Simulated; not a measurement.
# 2H-WSSe bilayer, like faces together: electron bands

2H-WSSe bilayer, like faces together, with a = 3.220 Å in the plane. These bands were computed with PBE (a plane-wave cutoff of 420 eV and 18 × 18 × 1 k-points). Zero is the top of the valence band.

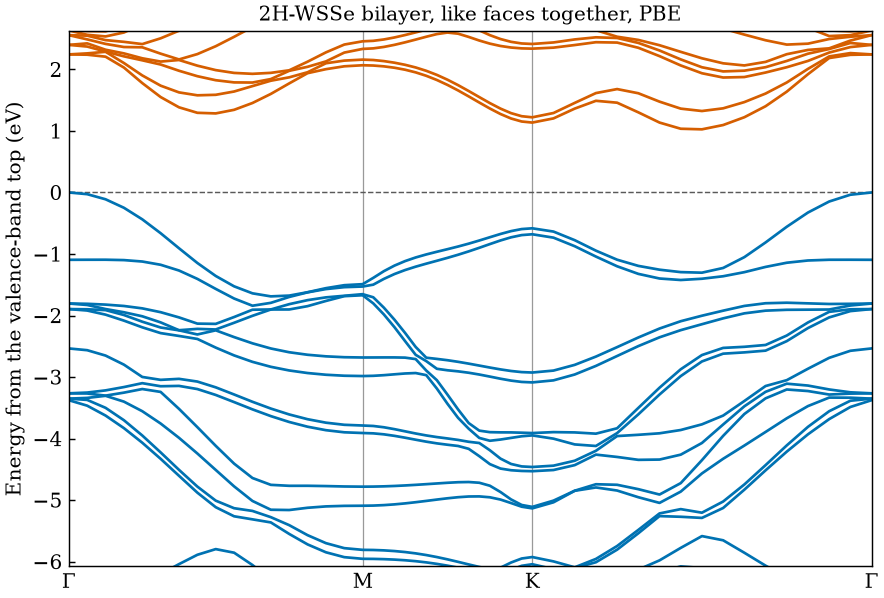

## Read from the plot

1. Where on the path does the valence band peak?
2. Where is the bottom of the conduction band?
3. Is the gap on this path direct, and how large is it?

## Answers

1. At Γ.
2. Between K and Γ (about 50 % of the way from K).
3. Indirect, 1.03 eV; the smallest vertical gap is 1.72 eV.

PBE as a rule gives too small a gap, so the measured one is probably larger. Spin–orbit coupling is left out.

Run time: 27 s on 4 threads of Intel Xeon Platinum 8375C at 2.90GHz (Ice Lake), shared host (SCF, bands and DOS, PBE-D3(BJ), WSeS, 6 atoms, k-mesh 18×18×1, cutoff 420 eV).
